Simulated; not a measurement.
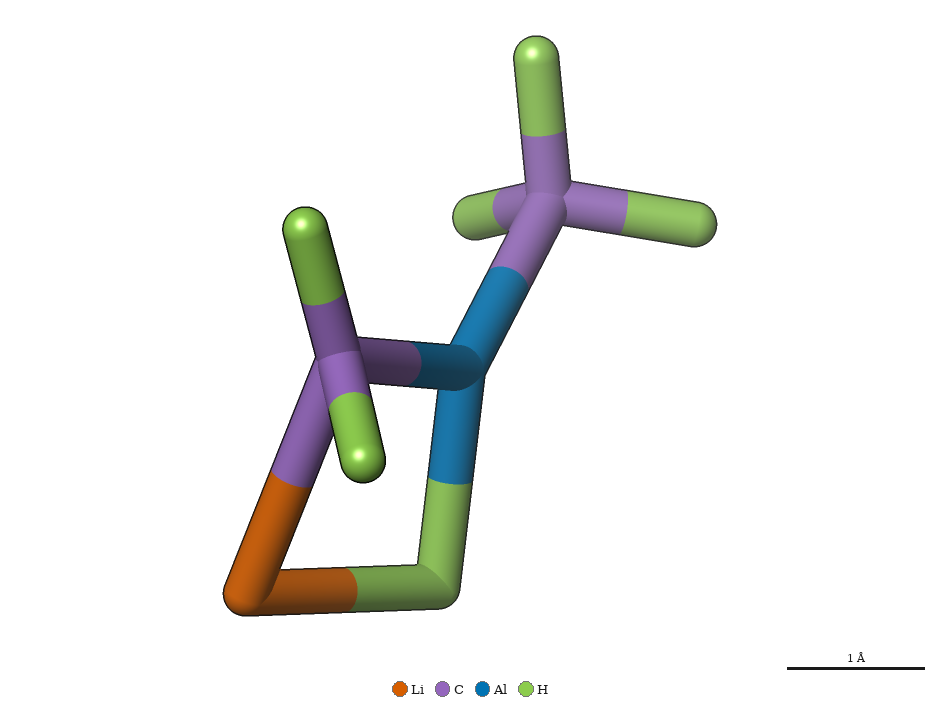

Stick drawing of a structure.

The computed structure is the end point of a PBE0-D4/def2-TZVP optimisation. No frequency run is at hand to confirm it as a minimum.

Describe the molecule.

It has 10 atoms: 2 carbon, 6 hydrogen, 1 aluminium and 1 lithium (C2H6AlLi). The point group is C1. Coordination, clear cases only: 1 Li bent; 1 C tetrahedral.

More results for the same structure follow; atom numbers are the same in all pictures, views and colours differ.

Electronic properties

No frequency run is at hand to confirm it as a minimum. Method: RKS PBE0-D4/def2-TZVPP.

Question: Estimate the LUMO energy (Kohn–Sham orbital).

Answer: −0.85 eV.

Question: Estimate the dispersion correction.

Answer: −13.0 kJ/mol.

Question: What is the HOMO energy (Kohn–Sham orbital)?

Answer: −5.13 eV.

Dipole moment

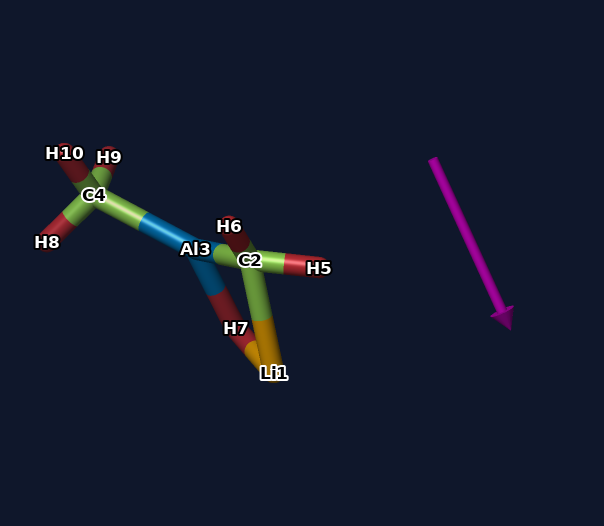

The arrow beside the molecule shows the direction of the dipole moment, from the negative to the positive end (its length means nothing). No frequency run is at hand to confirm it as a minimum. Method: RKS PBE0-D4/def2-TZVP.

Question: How large is the dipole moment?

Answer: 3.70 D; it points from the side of H10 to the side of Li1 (the outermost atoms at the two ends).

Charges

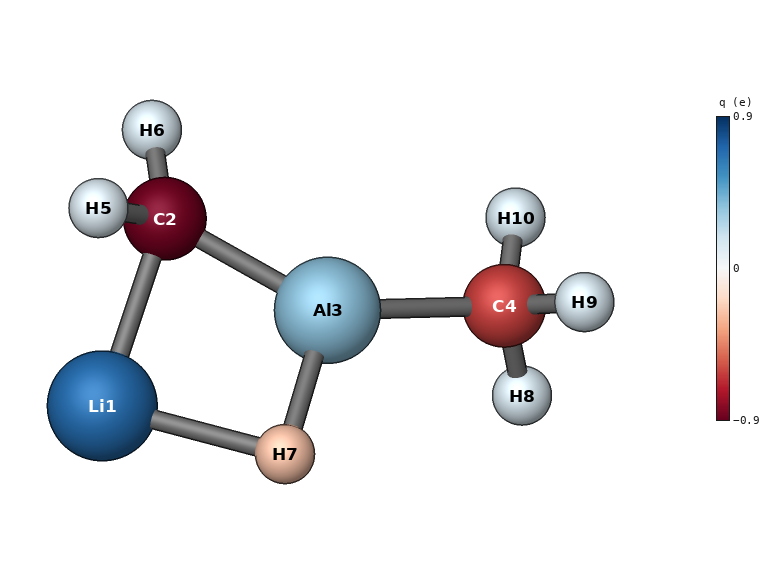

Atoms are coloured by their Mulliken charges. No frequency run is at hand to confirm it as a minimum. Properties computed with RKS PBE0-D4/def2-TZVP.

Give the Mulliken charges atom by atom.

```
atom  value (e)
 Li1       0.69
  C2      −0.87
 Al3       0.37
  C4      −0.61
  H5       0.13
  H6       0.13
  H7      −0.26
  H8       0.14
  H9       0.14
 H10       0.14
```

Mulliken values depend strongly on the basis set and can even reverse the polarity of a bond.

Wall-clock times with 10 atoms in the input: PBE0-D4/def2-TZVPP, 4.6 s; PBE0-D4/def2-TZVP relaxation, 95 s. They ran on 2 threads of Arm Neoverse V2. Launch command: `dft run in.yaml --threads 2 --pin off --events-out ev --progress --plain --max-ram 4352MiB`. The times give a sense of scale, and aren't a controlled comparison. The hosts were shared, and the program was a development build.
